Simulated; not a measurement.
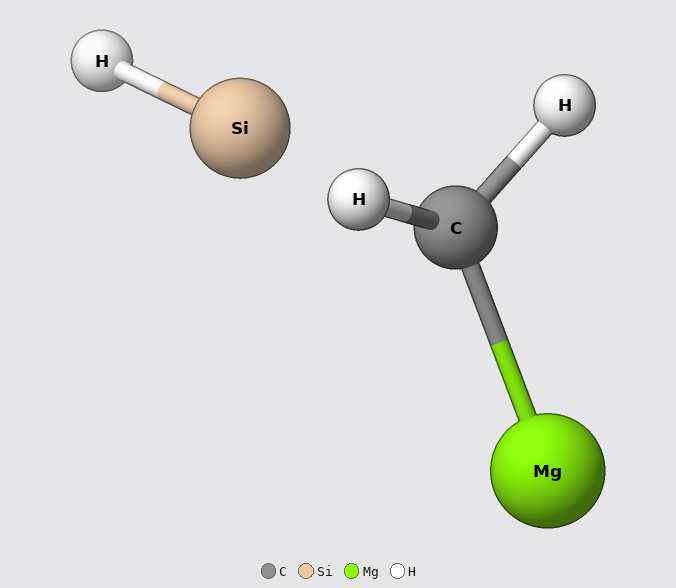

The picture shows the input geometry.

The calculation was set up as follows.

```yaml
crystal:
  periodic: [false, false, false]
  atoms:
    - {symbol: C, position_ang: [-0.425628, -0.018600, -0.734690]}
    - {symbol: Si, position_ang: [0.589403, 0.116047, 1.236585]}
    - {symbol: Mg, position_ang: [0.354318, -1.028708, -1.925244]}
    - {symbol: H, position_ang: [-1.398747, -0.368205, -0.357957]}
    - {symbol: H, position_ang: [-0.445923, 1.061129, -0.946579]}
    - {symbol: H, position_ang: [1.216948, 0.220143, 2.506133]}
basis:
  gaussian: {orbitals: def2-SVP}
total_charge: 1
hamiltonian: {xc: pbe, dispersion: d4}
relax: {f_tol: 0.03, max_steps: 250}
```

Command:

```sh
dft run in.yaml --threads 2 --pin off --events-out ev --progress --plain --max-ram 4352MiB
```

Output (its end):

```
707 factors; their error is unknown
mean field -14384.56832228 eV, -528.6231356332 hartree, gradient 1.6e-5 eV, S^2 0.000000; 2 other end points of the search recorded, 0 dependent functions left out
the calculation of the forces begins
reference -14384.56836375 eV, -528.6231371574 hartree; 17, 17 occupied and 48, 48 virtual orbitals, 707 factors
Total energy: -14384.70321889 eV, -528.6280929920 hartree
Atom 0 at    -0.441878     0.000896    -0.294805 Å, force     0.002127     0.005399    -0.001236 eV/Å
Atom 1 at    -0.078709    -0.005657     1.537692 Å, force     0.009310     0.003097    -0.012720 eV/Å
Atom 2 at     0.701913    -1.069165    -1.754301 Å, force    -0.011713     0.010326     0.015677 eV/Å
Atom 3 at    -1.477299    -0.281402    -0.583559 Å, force     0.004211    -0.008734    -0.004357 eV/Å
Atom 4 at    -0.244884     1.048348    -0.657343 Å, force     0.004544    -0.006276     0.004143 eV/Å
Atom 5 at     1.431227     0.288786     1.530565 Å, force    -0.008479    -0.003812    -0.001508 eV/Å
Dipole moment:     0.501951    -0.510606    -1.155118 e Å
```

Run time: the run behind this (6 atoms in its input) needed 11 s on 2 threads of Intel Xeon 6975P-C. The host was shared, so the time is rough. The program was a development build.
